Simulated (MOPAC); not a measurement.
# Frequency calculation of TaN3H6O (part 1 of 3)

System: TaN3H6O.
Method: PM6-D3, closed shell, dispersion D3 (MOPAC 23.2.5).

The geometry was optimised with PM6-D3.

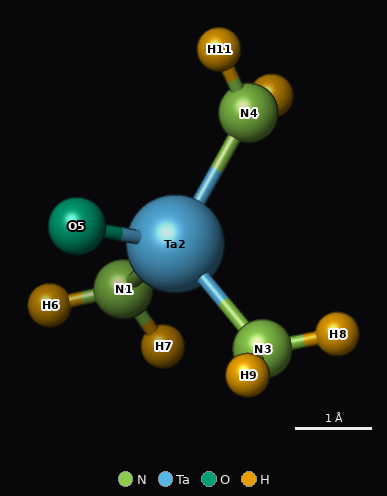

Fig. 1: The structure as given in the input (ball-and-stick view, seen at a tilt; atoms are numbered from 1 in the order of the input). Sticks mark near contacts.

### Summary

- outcome: converged
- heat of formation: −84.95 kcal/mol
- basis functions: 31
- zero-point energy: 0.065711 hartree
- wavenumbers, lowest and highest: 119 and 2842 cm⁻¹
- hardware: 1 thread of Intel Xeon (Granite Rapids), 128 GiB of memory available, shared host
- peak memory: 0.067 GiB

MOPAC's energies along a path are heats of formation.

### The input (job.mop)
```
PM6-D3 FORCE THERMO AUX(PRECISION=6) T=10M THREADS=1

[NH2][Ta]([NH2])([NH2])=[O]
N -1.052208 1 1.582320 1 0.166221 1
Ta 0.365353 1 0.164350 1 0.143211 1
N -0.102762 1 -1.348663 1 1.372955 1
N 0.700438 1 -0.494653 1 -1.720650 1
O 1.779375 1 0.851522 1 0.699942 1
H -0.870220 1 2.489335 1 0.580265 1
H -1.956343 1 1.270553 1 0.518170 1
H -0.424651 1 -2.192471 1 0.900760 1
H 0.539623 1 -1.642922 1 2.099562 1
H -0.052265 1 -0.299613 1 -2.379407 1
H 1.570949 1 -0.284487 1 -2.195268 1
```

Launched with:
```bash
mopac job.mop
```

### What the program printed
```
MOPAC v23.2.5
PM6-D3 CALCULATION RESULTS

 *  PM6-D3     - CORRECT DISPERSION USING D3 METHOD
 *  FORCE      - FORCE CALCULATION SPECIFIED
 *  THREADS=1  - MULTI-THREADING NOT USED
 *  AUX        - OUTPUT AUXILIARY INFORMATION
 *  THERMO     - THERMODYNAMIC QUANTITIES TO BE CALCULATED
PM6-D3 FORCE THERMO AUX(PRECISION=6) T=10M THREADS=1

 [NH2][Ta]([NH2])([NH2])=[O]
   ATOM   CHEMICAL          X               Y               Z
  NUMBER   SYMBOL      (ANGSTROMS)     (ANGSTROMS)     (ANGSTROMS)

     1       N         -1.05220800  *   1.58232000  *   0.16622100  *
     2      Ta          0.36535300  *   0.16435000  *   0.14321100  *
     3       N         -0.10276200  *  -1.34866300  *   1.37295500  *
     4       N          0.70043800  *  -0.49465300  *  -1.72065000  *
     5       O          1.77937500  *   0.85152200  *   0.69994200  *
     6       H         -0.87022000  *   2.48933500  *   0.58026500  *
     7       H         -1.95634300  *   1.27055300  *   0.51817000  *
     8       H         -0.42465100  *  -2.19247100  *   0.90076000  *
     9       H          0.53962300  *  -1.64292200  *   2.09956200  *
    10       H         -0.05226500  *  -0.29961300  *  -2.37940700  *
    11       H          1.57094900  *  -0.28448700  *  -2.19526800  *

          CARTESIAN COORDINATES

    NO.       ATOM           X           Y           Z

     1         N         -1.0522      1.5823      0.1662
     2        Ta          0.3654      0.1643      0.1432
     3         N         -0.1028     -1.3487      1.3730
     4         N          0.7004     -0.4947     -1.7207
     5         O          1.7794      0.8515      0.6999
     6         H         -0.8702      2.4893      0.5803
     7         H         -1.9563      1.2706      0.5182
     8         H         -0.4247     -2.1925      0.9008
     9         H          0.5396     -1.6429      2.0996
    10         H         -0.0523     -0.2996     -2.3794
    11         H          1.5709     -0.2845     -2.1953

           Empirical Formula: H6 N3 O Ta  =    11 atoms

      MOLECULAR POINT GROUP   :   C3

      RHF CALCULATION, NO. OF DOUBLY OCCUPIED LEVELS = 16

          HEAT OF FORMATION =     -84.954900 KCALS/MOLE

          CARTESIAN COORDINATE DERIVATIVES

   NUMBER  ATOM         X            Y            Z

     1       N     -0.002566     0.001659     0.002946
     2      Ta     -0.002034     0.000310    -0.001551
     3       N      0.001839     0.000336    -0.002229
     4       N      0.000626     0.000922     0.000979
     5       O     -0.003241     0.002109     0.003327
     6       H      0.002157    -0.004243    -0.002241
     7       H     -0.001835     0.000767    -0.001170
     8       H     -0.000296     0.000543     0.001527
     9       H      0.003179    -0.000822     0.000680
    10       H      0.000832    -0.000549    -0.000971
    11       H      0.001340    -0.001034    -0.001297

 DIPOLE           X         Y         Z       TOTAL
 POINT-CHG.    -0.375     0.546     1.038     1.232
 HYBRID         0.008    -0.014    -0.024     0.028
 SUM           -0.366     0.533     1.015     1.203

          GRADIENT NORM =   0.01071

          MOLECULAR WEIGHT =  245.01

          ROTATIONAL CONSTANTS IN CM(-1)

          A =    0.10494745   B =    0.10492187   C =    0.08898162

           PRINCIPAL MOMENTS OF INERTIA IN UNITS OF 10**(-40)*GRAM-CM**2

          A =      266.7311   B =      266.7962   C =      314.5903

          ORIENTATION OF MOLECULE IN FORCE CALCULATION

    NO.       ATOM         X         Y         Z

     1          N      -2.0015   -0.0053   -0.0102
     2         Ta       0.0036   -0.0053   -0.0102
     3          N       0.7285    1.8642   -0.0102
     4          N       0.7279   -1.0628    1.5318
     5          O       0.5110   -0.7460   -1.4158
     6          H      -2.5190   -0.3120   -0.8259
     7          H      -2.4243    0.8688    0.2991
     8          H       1.1031    2.1718    0.8862
     9          H       1.3824    2.1659   -0.7234
    10          H       0.0655   -1.2086    2.2923
    11          H       1.2002   -1.9461    1.3772

    FIRST DERIVATIVES WILL BE USED IN THE CALCULATION OF SECOND DERIVATIVES

          ESTIMATED TIME TO COMPLETE CALCULATION =        0.52 SECONDS

    FOR POINT-GROUP C3   THERE ARE   3 UNIQUE SYMMETRY FUNCTIONS.

 STEP:   1 TIME =     0.00 SECS, INTEGRAL =      0.00 TIME LEFT:    599.99
 STEP:   2 TIME =     0.00 SECS, INTEGRAL =      0.01 TIME LEFT:    599.98
 STEP:   3 TIME =     0.00 SECS, INTEGRAL =      0.01 TIME LEFT:    599.98
 STEP:   4 TIME =     0.00 SECS, INTEGRAL =      0.02 TIME LEFT:    599.98
 STEP:   5 TIME =     0.00 SECS, INTEGRAL =      0.02 TIME LEFT:    599.97
 STEP:   6 TIME =     0.00 SECS, INTEGRAL =      0.02 TIME LEFT:    599.97
 STEP:   7                       INTEGRAL =      0.02 TIME LEFT:    599.97
 STEP:   8                       INTEGRAL =      0.02 TIME LEFT:    599.97
 STEP:   9                       INTEGRAL =      0.02 TIME LEFT:    599.97
 STEP:  10                       INTEGRAL =      0.02 TIME LEFT:    599.97
 STEP:  11                       INTEGRAL =      0.02 TIME LEFT:    599.97
 STEP:  12                       INTEGRAL =      0.02 TIME LEFT:    599.97
 STEP:  13 TIME =     0.00 SECS, INTEGRAL =      0.03 TIME LEFT:    599.96
 STEP:  14 TIME =     0.00 SECS, INTEGRAL =      0.03 TIME LEFT:    599.96
 STEP:  15 TIME =     0.00 SECS, INTEGRAL =      0.04 TIME LEFT:    599.96
 STEP:  16 TIME =     0.00 SECS, INTEGRAL =      0.04 TIME LEFT:    599.95
 STEP:  17 TIME =     0.00 SECS, INTEGRAL =      0.04 TIME LEFT:    599.95
 STEP:  18 TIME =     0.00 SECS, INTEGRAL =      0.05 TIME LEFT:    599.95
 STEP:  19 TIME =     0.00 SECS, INTEGRAL =      0.05 TIME LEFT:    599.94
 STEP:  20 TIME =     0.00 SECS, INTEGRAL =      0.05 TIME LEFT:    599.94
 STEP:  21 TIME =     0.00 SECS, INTEGRAL =      0.06 TIME LEFT:    599.93
 STEP:  22                       INTEGRAL =      0.06 TIME LEFT:    599.93
 STEP:  23                       INTEGRAL =      0.06 TIME LEFT:    599.93
 STEP:  24                       INTEGRAL =      0.06 TIME LEFT:    599.93
 STEP:  25                       INTEGRAL =      0.06 TIME LEFT:    599.93
 STEP:  26                       INTEGRAL =      0.06 TIME LEFT:    599.93
 STEP:  27                       INTEGRAL =      0.06 TIME LEFT:    599.93
 STEP:  28                       INTEGRAL =      0.06 TIME LEFT:    599.93
 STEP:  29                       INTEGRAL =      0.06 TIME LEFT:    599.93
 STEP:  30                       INTEGRAL =      0.06 TIME LEFT:    599.93
 STEP:  31                       INTEGRAL =      0.06 TIME LEFT:    599.93
 STEP:  32                       INTEGRAL =      0.06 TIME LEFT:    599.93
 STEP:  33                       INTEGRAL =      0.06 TIME LEFT:    599.93

(To convert to Hartree/Bohr^2, multiply by (10^(-21) x N x a0^2)/(4.184 x 627.51) =  0.0642)

           FORCE MATRIX IN MILLIDYNES/ANGSTROM

                  N  1      Ta  2       N  3       N  4       O  5       H  6
 ------------------------------------------------------------------------------
     N    1   7.843018
    Ta    2   2.289101  13.195939
     N    3   0.418538   2.288435   7.843018
     N    4   0.418475   2.288466   0.418538   7.843018
     O    5   0.646719   8.706662   0.646718   0.646792   8.906359
     H    6   4.034783   0.525165   0.024279   0.045741   0.159438   4.534675
     H    7   3.971335   0.494753   0.139544   0.035444   0.084925   0.720935
     H    8   0.035395   0.495266   3.971283   0.139559   0.084945   0.005020
     H    9   0.045836   0.525265   4.035034   0.024297   0.159835   0.006043
     H   10   0.139559   0.495312   0.035395   3.971283   0.085173   0.012882
     H   11   0.024297   0.525315   0.045836   4.035034   0.159883   0.006054

                  H  7       H  8       H  9       H 10       H 11
 ------------------------------------------------------------------
     H    7   4.490622
     H    8   0.013346   4.490622
     H    9   0.012928   0.720935   4.534675
     H   10   0.013305   0.013346   0.005020   4.490622
     H   11   0.005024   0.012928   0.006043   0.720935   4.534675

          HEAT OF FORMATION =     -84.954900 KCALS/MOLE

          ZERO POINT ENERGY      41.234 KCAL/MOL

           NORMAL COORDINATE ANALYSIS (Total motion = 1 Angstrom)

   Root No.       1         2         3         4         5         6         7         8

                 1 E       1 E       1 A       2 E       2 E       2 A       3 E       3 E

                 119.3     119.3     137.7     199.9     199.9     246.0     255.7     255.7

           1    0.0026   -0.0195    0.0099   -0.0018    0.0048    0.0023   -0.0181   -0.0068
           2    0.0749    0.0236    0.0242    0.0223   -0.0345    0.0136    0.0036   -0.0018
           3   -0.0459   -0.0250    0.0496    0.0382   -0.0004    0.0184    0.0179    0.0166
           4    0.0045   -0.0124    0.0042   -0.0025    0.0014    0.0009   -0.0005   -0.0054
           5   -0.0108   -0.0060   -0.0062   -0.0017   -0.0021   -0.0013   -0.0052   -0.0004
           6    0.0073   -0.0013   -0.0117   -0.0000    0.0016   -0.0025    0.0026   -0.0017
           7   -0.0705    0.0444   -0.0290   -0.0086    0.0243   -0.0078    0.0127    0.0011
           8    0.0105   -0.0301    0.0006   -0.0021   -0.0085    0.0006   -0.0211    0.0123
           9   -0.0226    0.0283    0.0480   -0.0450   -0.0200    0.0216   -0.0136    0.0071
          10    0.0224    0.0687   -0.0261   -0.0165   -0.0325   -0.0135    0.0021   -0.0047
          11   -0.0051    0.0626    0.0412   -0.0210    0.0177    0.0136    0.0071   -0.0090
          12    0.0097    0.0009    0.0276   -0.0024    0.0325    0.0127   -0.0001   -0.0282
          13   -0.0139    0.0304    0.0044    0.0554   -0.0125    0.0022    0.0116    0.0635
          14    0.0262    0.0174   -0.0065    0.0199    0.0492   -0.0032    0.0624   -0.0010
          15   -0.0188    0.0018   -0.0123    0.0095   -0.0304   -0.0061   -0.0287    0.0235
          16    0.0215   -0.0170   -0.0554   -0.0627   -0.0046   -0.0100    0.0461   -0.0788
          17    0.2140    0.0696    0.0825    0.0086    0.1093   -0.1213   -0.1323    0.0864
          18   -0.1105   -0.0431    0.0715    0.0843   -0.0476    0.0766    0.0238    0.0336
          19    0.0878   -0.0093    0.0479    0.0581   -0.0215    0.0264   -0.0156    0.0608
          20    0.1023    0.0152    0.0128    0.0627   -0.1148    0.0825    0.0807    0.0035
          21    0.0043    0.0114    0.1367    0.0169    0.1878   -0.1382   -0.1975    0.1084
          22   -0.0117    0.0151   -0.1157   -0.1717    0.0994    0.1403   -0.0079    0.2202
          23    0.0430   -0.0923   -0.0066    0.1178    0.0035   -0.0826    0.0527   -0.0387
          24   -0.0598    0.0656    0.0879   -0.0206   -0.0584   -0.0101   -0.0346   -0.0701
          25   -0.1609    0.1264    0.0085    0.1026   -0.0156   -0.1193    0.0094   -0.1123
          26    0.0580   -0.0780    0.0561   -0.0690   -0.0542    0.0570   -0.0542   -0.0404
          27   -0.0856    0.0821    0.1084    0.0278   -0.0787   -0.0568   -0.0325   -0.1257
          28    0.0542    0.1153   -0.0292   -0.0605   -0.1257   -0.0865    0.0123    0.0712
          29   -0.0133   -0.0257    0.1354   -0.1617   -0.0562   -0.1169    0.2013    0.0976
          30    0.0330    0.0209    0.0443   -0.0690   -0.0583   -0.0739    0.0517    0.0559
          31    0.0527    0.2086   -0.0569    0.0802    0.0627    0.1168   -0.0997   -0.0639
          32    0.0108    0.1362    0.0129    0.0385    0.0618    0.0827   -0.0635   -0.0440
          33    0.0158    0.0084    0.1076   -0.0573    0.0800    0.0149    0.1245   -0.0009

   Root No.       9        10        11        12        13        14        15        16

                 3 A       4 E       4 E       4 A       5 E       5 E       6 E       6 E

                 414.5     443.3     443.3     503.0     545.9     545.9     595.4     595.4

           1    0.0172    0.0417    0.0618   -0.0338    0.0113    0.0149    0.0584    0.0342
           2    0.0233    0.0257   -0.0034   -0.0028   -0.0107   -0.0280    0.0264   -0.0236
           3   -0.0064   -0.0228   -0.0116   -0.0258    0.0319   -0.0124    0.0095    0.0116
           4    0.0002   -0.0037   -0.0039    0.0006   -0.0028   -0.0025   -0.0102   -0.0068
           5   -0.0003    0.0032   -0.0040   -0.0008    0.0020   -0.0028   -0.0077    0.0087
           6   -0.0006   -0.0030    0.0007   -0.0016   -0.0021    0.0006    0.0004   -0.0071
           7    0.0110   -0.0215   -0.0060    0.0306    0.0075    0.0334    0.0357    0.0040
           8   -0.0227   -0.0278    0.0734    0.0244   -0.0114    0.0050    0.0484   -0.0389
           9    0.0156   -0.0124   -0.0024   -0.0169   -0.0320    0.0075   -0.0027    0.0307
          10   -0.0279    0.0364   -0.0236    0.0148   -0.0219   -0.0055    0.0310    0.0359
          11   -0.0010   -0.0199   -0.0137   -0.0385   -0.0202    0.0266    0.0107   -0.0458
          12   -0.0099    0.0672   -0.0042    0.0106    0.0214    0.0185   -0.0068    0.0415
          13   -0.0001    0.0093   -0.0173   -0.0067    0.0148   -0.0088    0.0175   -0.0002
          14    0.0002    0.0178    0.0059    0.0098    0.0108    0.0117    0.0024   -0.0167
          15    0.0003   -0.0060   -0.0093    0.0187   -0.0004   -0.0094    0.0050    0.0087
          16    0.0059   -0.1104   -0.0094   -0.2037    0.1594   -0.0990    0.1556    0.0824
          17   -0.1022   -0.1333   -0.0603   -0.0324    0.0566    0.0231   -0.0252    0.0797
          18    0.0495    0.1432    0.0568    0.1085   -0.1014    0.0469   -0.0434   -0.0661
          19   -0.1540   -0.0729    0.1000    0.0217   -0.0036    0.1929   -0.0881    0.1430
          20   -0.0961   -0.0751    0.0279    0.0002    0.0077    0.0846   -0.0578    0.0643
          21    0.0548    0.0820   -0.0265    0.0447   -0.0348   -0.0387    0.0247   -0.0466
          22   -0.0372    0.0373    0.0654   -0.0421   -0.0118   -0.0288   -0.0064   -0.0247
          23    0.1795   -0.1482   -0.0381   -0.0069   -0.1861    0.1114    0.0845    0.1704
          24   -0.0483    0.0149    0.0092    0.0254    0.0504   -0.0130   -0.0056   -0.0434
          25   -0.0941    0.0066    0.1555   -0.0269   -0.0143   -0.0472   -0.0351   -0.0637
          26    0.0301   -0.0529   -0.1659    0.2289    0.1879    0.1057    0.1715   -0.0797
          27   -0.0563   -0.0010    0.0335    0.0346    0.0469   -0.0141   -0.0013   -0.0545
          28    0.1452    0.0067    0.1130   -0.0080    0.1385    0.0695   -0.1370   -0.0205
          29   -0.0164   -0.0445    0.0253    0.0483   -0.0318   -0.0527    0.0272    0.0008
          30    0.1208    0.0337    0.1098    0.0087    0.1396    0.0605   -0.1310    0.0012
          31    0.0932   -0.1348    0.1097    0.1038    0.0422   -0.0979   -0.0714    0.0812
          32    0.0648   -0.0914    0.0469   -0.0113    0.0222   -0.0000   -0.0488   -0.0321
          33   -0.0070   -0.0819    0.0965    0.2083   -0.0185   -0.1888    0.0110    0.1735

   Root No.      17        18        19        20        21        22        23        24

                 5 A       6 A       7 A       7 E       7 E       8 A       8 E       8 E

                 626.0    1025.7    1548.6    1553.0    1553.0    2798.4    2798.4    2798.4
```

Run time: the MOPAC run behind this (11 atoms in its input) took 0.1 s on one thread of Intel Xeon 6975P-C (Granite Rapids). The machine was shared with other jobs, which can slow a run.
